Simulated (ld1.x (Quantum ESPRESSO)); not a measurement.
**Pseudopotential generation for hafnium: TM, PBE**

Do these settings give a usable potential? It is generated, then checked for transferability, scattering, ghosts and hardness.

The numbers are computed with ld1.x (Quantum ESPRESSO) 7.5 (PBE, scalar-relativistic, spin-unpolarised reference atom).

### 1 Settings

The settings as typed:

| Item | Value |
| --- | --- |
| element | hafnium (Hf, Z = 72) |
| type | norm-conserving Troullier–Martins (Kleinman–Bylander form) |
| frozen core | [Kr] 4d10 4f14 |
| valence charge | 12 |
| reference configuration | 5s2 5p6 5d2 6s2 6p0 |
| partial waves | 5p (bound): rc 1.40 bohr; 5d (bound): rc 1.65 bohr; 5s (bound): rc 1.05 bohr |
| occupied shells without a wave | 6s |
| local potential | the s channel |
| core correction | not asked for |

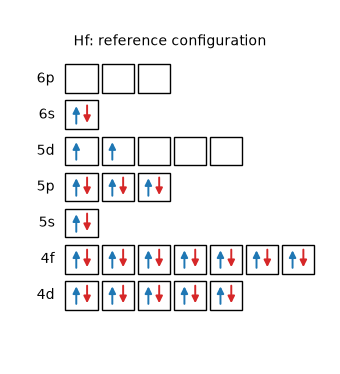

The outer shells as boxes. The arrows follow Hund's rule for the drawing; the calculation itself is spin-unpolarised.

### 2 Generation

The input, Hf.in:

```
 &input
   title='Hf', zed=72., rel=1, dft='PBE', iswitch=3,
   config='[Xe] 4f14 5d2 6s2 6p0',
   nld=3, rlderiv=1.80, eminld=-7.0, emaxld=5.0, deld=0.02
 /
 &inputp
   pseudotype=2, tm=.true., lloc=0,
   nlcc=.false.,
   file_pseudopw='Hf.UPF', file_wfcaegen='ae.wfc', file_wfcncgen='nc.wfc', file_beta='beta', file_chi='chi'
 /
3
5P  2  1   6.00   0.00  1.40  1.40  0.0
5D  3  2   2.00   0.00  1.65  1.65  0.0
5S  1  0   2.00   0.00  1.05  1.05  0.0
 &test
   configts(1)='5s2 5p6 5d2 6s2 6p0'
 /
```

Started as:

```bash
$ ld1.x < Hf.in > Hf.out
```

What the program wrote to Hf.out (without the banner and most projector matrices):

```text
     Program LD1 v.7.5
     --------------------------- All-electron run ----------------------------

     Hf
     scalar relativistic calculation

     atomic number is 72.00
     dft =PBE   lsd =0 sic =0 latt =0  beta=0.20 tr2=1.0E-14
     Exchange-correlation= PBE
                           (   1   4   3   4   0   0   0)
     mesh =1271 r(mesh) =  99.31870 a.u. xmin = -7.00 dx = 0.01250
     1 Ry =  13.60569312 eV, c = 137.03599908

     n l     nl                  e(Ry)          e(Ha)          e(eV)
     1 0     1S 1( 2.00)     -4798.6110     -2399.3055    -65288.4286
     2 0     2S 1( 2.00)      -820.6457      -410.3228    -11165.4529
     2 1     2P 1( 6.00)      -720.5158      -360.2579     -9803.1172
     3 0     3S 1( 2.00)      -186.9869       -93.4935     -2544.0869
     3 1     3P 1( 6.00)      -157.0786       -78.5393     -2137.1631
     4 0     4S 1( 2.00)       -37.6716       -18.8358      -512.5485
     4 1     4P 1( 6.00)       -27.8617       -13.9309      -379.0778
     3 2     3D 1(10.00)      -121.7032       -60.8516     -1655.8558
     5 0     5S 1( 2.00)        -4.9256        -2.4628       -67.0155
     5 1     5P 1( 6.00)        -2.6146        -1.3073       -35.5735
     4 2     4D 1(10.00)       -15.1900        -7.5950      -206.6705
     4 3     4F 1(14.00)        -1.2373        -0.6187       -16.8347
     5 2     5D 1( 2.00)        -0.1976        -0.0988        -2.6887
     6 0     6S 1( 2.00)        -0.3754        -0.1877        -5.1082
     6 1     6P 1( 0.00)        -0.1026        -0.0513        -1.3962

     final scf error:  9.5E-15 reached in  28 iterations

     Etot =  -30156.442974 Ry,  -15078.221487 Ha, -410299.308785 eV

     Ekin =   33046.727666 Ry,   16523.363833 Ha,  449623.635342 eV
     Encl =  -74400.522534 Ry,  -37200.261267 Ha,-1012270.677782 eV
     Eh   =   11812.508265 Ry,    5906.254132 Ha,  160717.362466 eV
     Exc  =    -615.156371 Ry,    -307.578186 Ha,   -8369.628810 eV

     normalization and overlap integrals

     s(1S/1S) =  1.000000  <r> =   0.0190  <r2> =    0.0005  r(max) =   0.0120
     s(2S/2S) =  1.000000  <r> =   0.0804  <r2> =    0.0076  r(max) =   0.0679
     s(2P/2P) =  1.000000  <r> =   0.0717  <r2> =    0.0063  r(max) =   0.0556
     s(3S/3S) =  1.000000  <r> =   0.2086  <r2> =    0.0498  r(max) =   0.1917
     s(3P/3P) =  1.000000  <r> =   0.2085  <r2> =    0.0504  r(max) =   0.1893
     s(4S/4S) =  1.000000  <r> =   0.4682  <r2> =    0.2475  r(max) =   0.4375
     s(4P/4P) =  1.000000  <r> =   0.4976  <r2> =    0.2818  r(max) =   0.4599
     s(3D/3D) =  1.000000  <r> =   0.1890  <r2> =    0.0419  r(max) =   0.1550
     s(5S/5S) =  1.000000  <r> =   1.1348  <r2> =    1.4495  r(max) =   1.0109
     s(5P/5P) =  1.000000  <r> =   1.3423  <r2> =    2.0507  r(max) =   1.1599
     s(4D/4D) =  1.000000  <r> =   0.5352  <r2> =    0.3323  r(max) =   0.4716
     s(4F/4F) =  1.000000  <r> =   0.6773  <r2> =    0.5953  r(max) =   0.4542
     s(5D/5D) =  1.000000  <r> =   2.5139  <r2> =    7.9530  r(max) =   1.6876
     s(6S/6S) =  1.000000  <r> =   3.4500  <r2> =   13.5887  r(max) =   2.8888
     s(6P/6P) =  1.000000  <r> =   5.1293  <r2> =   30.7367  r(max) =   4.0484

     ------------------------ End of All-electron run ------------------------

     --------------------- Generating NC pseudopotential ---------------------

      Generating local pot.: lloc=0, matching radius rcloc =   1.0500

      Wfc   5P  rcut= 1.417  Using Troullier-Martins method

      Wfc   5D  rcut= 1.646  Using Troullier-Martins method

     ------------------- End of pseudopotential generation -------------------

     [... the all-electron block is printed once more ...]


     Computing logarithmic derivative in   1.80779
     Computing logarithmic derivative in   1.80779
     Computing the partial wave expansion
       no projector for channel:   0
     R is outside the sphere for l=    1 j= 0.00
     R is outside the sphere for l=    2 j= 0.00

     ---------------------- Testing the pseudopotential ----------------------

     Hf
     scalar relativistic calculation

     atomic number is 72.00   valence charge is 12.00
     dft =PBE   lsd =0 sic =0 latt =0  beta=0.20 tr2=1.0E-14
     mesh =1271 r(mesh) =  99.31870 xmin = -7.00 dx = 0.01250

     n l     nl             e AE (Ry)        e PS (Ry)    De AE-PS (Ry)
     1 0     5S   1( 2.00)       -4.92555       -4.92565        0.00009
     2 1     5P   1( 6.00)       -2.61460       -2.61463        0.00003
     3 2     5D   1( 2.00)       -0.19761       -0.19760       -0.00001
     2 0     6S   1( 2.00)       -0.37544       -0.37953        0.00409
     3 1     6P   1( 0.00)       -0.10262       -0.10318        0.00056

     eps = 7.3E-15  iter = 23

     Etot =  -30156.442974 Ry,  -15078.221487 Ha, -410299.308785 eV
     Etotps =   -98.080166 Ry,     -49.040083 Ha,   -1334.448641 eV

     Ekin =      29.862656 Ry,      14.931328 Ha,     406.302140 eV
     Encl =    -193.631893 Ry,     -96.815946 Ha,   -2634.496112 eV
     Ehrt =      74.810266 Ry,      37.405133 Ha,    1017.845523 eV
     Ecxc =     -11.545958 Ry,      -5.772979 Ha,    -157.090764 eV
     Epseu=       2.424762 Ry,       1.212381 Ha,      32.990573 eV

     ---------------------- End of pseudopotential test ----------------------
```

Run time: 2.1 s. Hardware: 1 thread, shared host. This counts the later configuration tests of the new file too.

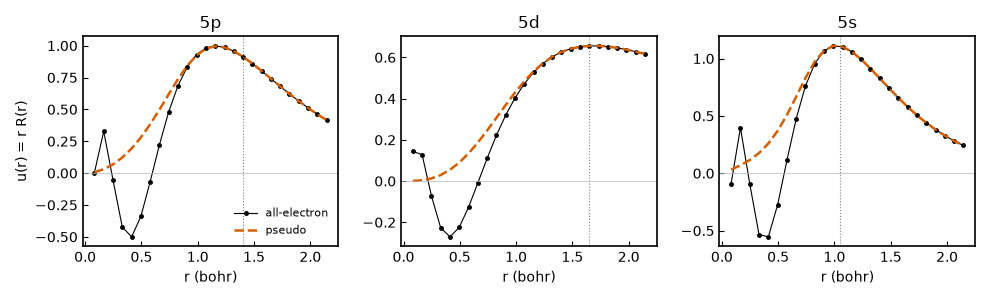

All-electron and pseudo partial waves (5p, 5d, 5s), with the matching radii dotted. The curves join 26 sampled radii, too few to resolve the innermost nodes.

[end of part 1 of 2]
